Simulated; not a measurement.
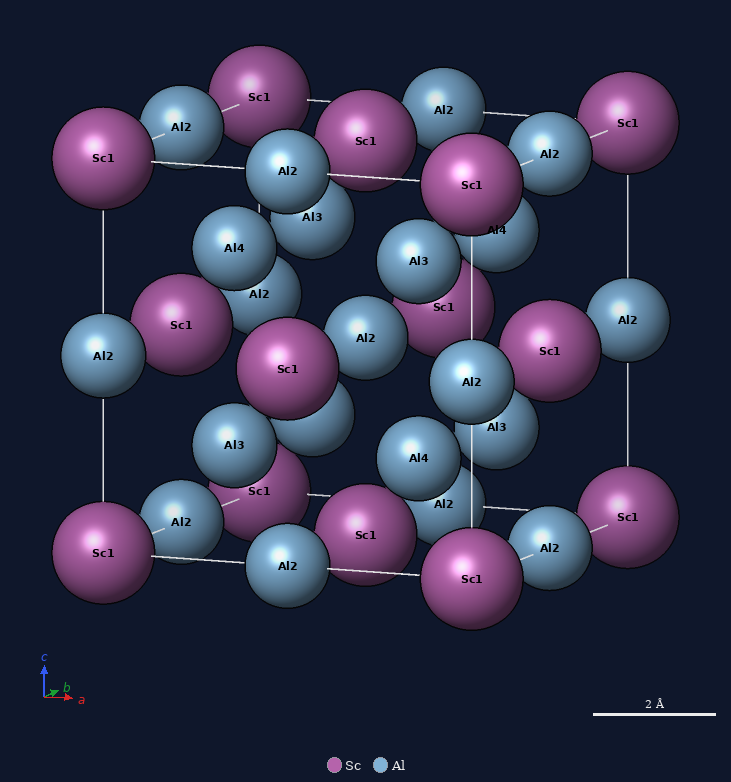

The structure (spheres-only view of the cell 4 times as large as that of the calculation, set on its symmetry axes, seen slightly off an axis; atoms are numbered from 1 in the order of the input).

# What a change does: single-point calculation on ScAl₃

System: ScAl₃ (Fm-3m, 4 atoms in the cell).
Method of the first run: DFT, PBE, plane waves, PAW, no spin polarisation.

The structure was made by a generator, so it may or may not be a known phase. Text and figures count atoms from 1; the logs count them from 0 in places.

## Input file, the first run
```yaml
crystal:
  lattice:
    - [0.0, 3.3017493058, 3.3017493058]
    - [3.3017493058, 0.0, 3.3017493058]
    - [3.3017493058, 3.3017493058, 0.0]
  atoms:
    - { symbol: Sc, position: [0.0, 0.0, 0.0] }
    - { symbol: Al, position: [0.5, 0.5, 0.5] }
    - { symbol: Al, position: [0.25, 0.25, 0.25] }
    - { symbol: Al, position: [0.75, 0.75, 0.75] }
basis:
  ecutwfc: "500 eV"
kpoints:
  mp_grid: { grid: [12, 12, 12] }
hamiltonian:
  xc: pbe
scf:
  occupations: { method: gaussian, width: 0.1 }
  mixing: { algorithm: msr1, beta: 0.2 }
output:
  forces: true
  eigenvalues: true
  stress: true
```

Command:
```bash
dft run input.yaml --threads 1 --pin off --max-ram 2560MiB --backend cpu --events-out ev --progress --plain --runs-dir out
```

Hardware: 1 thread of Intel Xeon @ 2.50GHz (Skylake/Cascade Lake), 189 GiB of memory available, shared host.

## Output, shortened to warnings, some set-up lines, iterations and results (the first run)
```
Basis set: ecut = 500 eV, 1837 PW (Γ), exchange–correlation on 72×72×72 points (8 copies of the dense FFT grid, shifted against one another)
Symmetry: 48 space group operations
k-points: 72 of 1728
Initial density: superposition of atomic densities (neutral atoms: chi_scale 0, normalization atom), corrected by the library's trained network
[...]
SCF iter   1: F=—  HF=-3748.713918 eV  |F-HF|=—  |Δ(HF+E_count)|=         —  Δρ=4.23e-3  dr2=1.99e-2  ethr=1.77e-3  ⟨swp⟩=5.6  Hψ=13000  notcnv=0
SCF iter   2: F=—  HF=-3748.711433 eV  |F-HF|=—  |Δ(HF+E_count)|=   2.49e-3  Δρ=2.88e-3  dr2=8.18e-3  ethr=9.95e-5  ⟨swp⟩=1.0  Hψ=1872  notcnv=0  defer=1
SCF iter   3: F=—  HF=-3748.710415 eV  |F-HF|=—  |Δ(HF+E_count)|=   1.02e-3  Δρ=9.32e-4  dr2=2.91e-4  ethr=4.09e-5  ⟨swp⟩=2.0  Hψ=1490  notcnv=0  defer=1
SCF iter   4: F=—  HF=-3748.710500 eV  |F-HF|=—  |Δ(HF+E_count)|=   8.48e-5  Δρ=1.91e-4  dr2=2.56e-5  ethr=1.45e-6  ⟨swp⟩=2.8  Hψ=1865  notcnv=0  defer=1
SCF iter   5: F=—  HF=-3748.710501 eV  |F-HF|=—  |Δ(HF+E_count)|=   5.84e-7  Δρ=3.55e-5  dr2=1.19e-6  ethr=1.28e-7  ⟨swp⟩=2.5  Hψ=1803  notcnv=0  defer=1
SCF iter   6: F=-3748.710500 eV  HF=-3748.710500 eV  |F-HF|=7.30e-9  |Δ(HF+E_count)|=   1.09e-7  Δρ=5.77e-6  dr2=2.25e-8  ethr=5.00e-10  ⟨swp⟩=6.2  Hψ=5684  notcnv=0
SCF 1 converged in 6 iterations: F = -3748.710500 eV  dr2 = 2.25e-8
SCF converged after 6 iterations
Free energy (F): -3748.710500 eV
Harris-Foulkes:  -3748.710500 eV  (|F-HF|=7.30e-9)
Internal energy: -3748.698849 eV  (E = F + TS)
E sigma→0 (E₀):  -3748.704675 eV
Entropy (-TS):   -0.011651 eV (-2.913 meV/atom)
Fermi energy:    8.876344 eV
--- Per-component energies (eV) ---
  E_band       = -137.227022
  E_kinetic    = 329.841817
  E_local      = -1012.552705  (includes V_loc(G=0)·N_el)
  E_nonlocal   = 114.824825
  E_hartree    = 387.316772
  E_xc         = -223.647308
  E_vxc        = -216.223704  (∫ρ·V_xc dr)
  E_paw        = -2357.950533  (= ΣΔE_a)
  E_vpaw       = -127.752803  (= ΣTr[D̂ρ^β])
  E_aug_tail   = 0.000003  (compensation charges beyond the density's cutoff)
  E_ewald      = -986.531719
  E_smearing   = -0.011651  (= −TS)
  E_closure    = -0.000000  (closes the sum)
  Σ components = -3748.710500   (vs F -3748.710500, Δ=0.00e0)
--- Forces (eV/Å), atoms counted from 1 ---
  atom   1  Sc    -0.00000000    -0.00000000    -0.00000000
  atom   2  Al     0.00000000     0.00000000     0.00000000
  atom   3  Al    -0.00000000    -0.00000000     0.00000000
  atom   4  Al     0.00000000    -0.00000000    -0.00000000
  max |Σ_I F_I| component: 1.27e-17 eV/Å
--- Stress (GPa, compression-positive) ---
       -0.001178      -0.000000       0.000000
        0.000000      -0.001178       0.000000
       -0.000000       0.000000      -0.001178
  P = ⅓ Tr σ = -0.0012 GPa (-0.012 kbar)
```

For the second run the input was changed thus:
```diff
-  ecutwfc: "500 eV"
+  ecutrho_ratio: 12
-  xc: pbe
+  xc: rpbe
-  mixing: { algorithm: msr1, beta: 0.2 }
```

Predict how the results change.

The total energies belong to different methods, so their difference says nothing on which is more stable or more accurate. The pressure goes from 0.00 to 1.74 GPa. The functional changes from PBE to RPBE. The number of SCF iterations is the same. The plane waves at Γ go from 1837 to 1411.

## Output, shortened to warnings, some set-up lines, iterations and results (the second run)
```
Basis set: ecut = 420 eV, 1411 PW (Γ), exchange–correlation on 120×120×120 points (8 copies of the dense FFT grid, shifted against one another)
Symmetry: 48 space group operations
k-points: 72 of 1728
Initial density: superposition of atomic densities (neutral atoms: chi_scale 0, normalization atom), corrected by the library's trained network
[...]
SCF iter   1: F=—  HF=-3761.827861 eV  |F-HF|=—  |Δ(HF+E_count)|=         —  Δρ=4.38e-3  dr2=2.02e-2  ethr=1.77e-3  ⟨swp⟩=5.6  Hψ=13026  notcnv=0
SCF iter   2: F=—  HF=-3761.825519 eV  |F-HF|=—  |Δ(HF+E_count)|=   2.34e-3  Δρ=2.64e-3  dr2=7.57e-3  ethr=1.01e-4  ⟨swp⟩=1.0  Hψ=1872  notcnv=0
SCF iter   3: F=—  HF=-3761.824349 eV  |F-HF|=—  |Δ(HF+E_count)|=   1.17e-3  Δρ=2.70e-4  dr2=4.01e-5  ethr=3.79e-5  ⟨swp⟩=2.3  Hψ=1653  notcnv=0
SCF iter   4: F=—  HF=-3761.824350 eV  |F-HF|=—  |Δ(HF+E_count)|=   8.75e-7  Δρ=5.99e-5  dr2=2.97e-6  ethr=2.00e-7  ⟨swp⟩=1.9  Hψ=1546  notcnv=0
SCF iter   5: F=-3761.824349 eV  HF=-3761.824349 eV  |F-HF|=3.12e-8  |Δ(HF+E_count)|=   8.37e-7  Δρ=5.54e-6  dr2=4.29e-8  ethr=1.49e-8  ⟨swp⟩=2.1  Hψ=1877  notcnv=0
SCF iter   6: F=-3761.824349 eV  HF=-3761.824349 eV  |F-HF|=1.47e-10  |Δ(HF+E_count)|=   8.40e-9  Δρ=8.81e-7  dr2=5.13e-10  ethr=2.15e-10  ⟨swp⟩=5.4  Hψ=5237  notcnv=0
SCF 1 converged in 6 iterations: F = -3761.824349 eV  dr2 = 5.13e-10
SCF converged after 6 iterations
Free energy (F): -3761.824349 eV
Harris-Foulkes:  -3761.824349 eV  (|F-HF|=1.47e-10)
Internal energy: -3761.813311 eV  (E = F + TS)
E sigma→0 (E₀):  -3761.818830 eV
Entropy (-TS):   -0.011038 eV (-2.760 meV/atom)
Fermi energy:    8.989530 eV
--- Per-component energies (eV) ---
  E_band       = -135.847216
  E_kinetic    = 329.991372
  E_local      = -1010.614673  (includes V_loc(G=0)·N_el)
  E_nonlocal   = 112.659786
  E_hartree    = 387.280766
  E_xc         = -224.323321
  E_vxc        = -215.963716  (∫ρ·V_xc dr)
  E_paw        = -2370.171641  (= ΣΔE_a)
  E_vpaw       = -126.481442  (= ΣTr[D̂ρ^β])
  E_aug_tail   = -0.000000  (compensation charges beyond the density's cutoff)
  E_ewald      = -986.531719
  E_core_change = -0.103882  (= ΣΔE_core)
  E_smearing   = -0.011038  (= −TS)
  E_closure    = -0.000000  (closes the sum)
  Σ components = -3761.824349   (vs F -3761.824349, Δ=0.00e0)
--- Forces (eV/Å), atoms counted from 1 ---
  atom   1  Sc    -0.00000000     0.00000000     0.00000000
  atom   2  Al     0.00000000    -0.00000000    -0.00000000
  atom   3  Al     0.00000000    -0.00000000     0.00000000
  atom   4  Al     0.00000000    -0.00000000    -0.00000000
  max |Σ_I F_I| component: 9.25e-18 eV/Å
--- Stress (GPa, compression-positive) ---
        1.737462       0.000000       0.000000
       -0.000000       1.737462       0.000000
        0.000000       0.000000       1.737462
  P = ⅓ Tr σ = 1.7375 GPa (17.375 kbar)
```

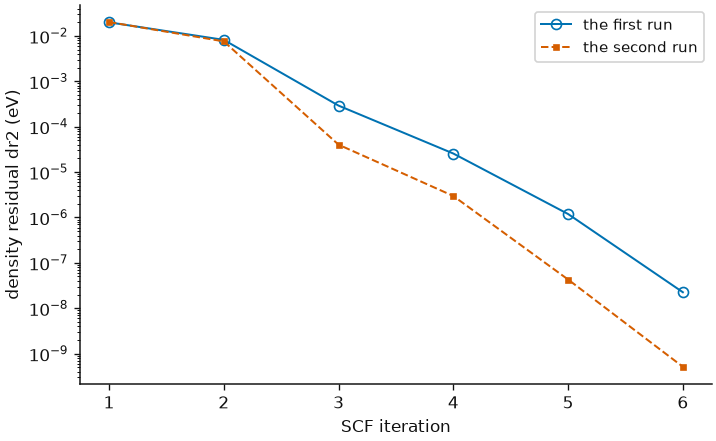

Convergence of the two runs: density residual dr2 against the SCF iteration. The first run takes 6 iterations in all, and the second run takes 6.

## The two runs side by side

```tsv
quantity	the first run	the second run
outcome	converged	converged
free energy per atom (eV)	−937.1776	−940.4561
energy per atom, smearing taken to zero (eV)	−937.1762	−940.4547
gap on the mesh (eV)	0.00	0.00
pressure (GPa)	0.00	1.74
largest force (eV/Å)	0.000	0.000
SCF iterations	6	6
irreducible k-points	72	72
plane waves at Γ	1837	1411
wall time (shared host)	21 s	17 s
```
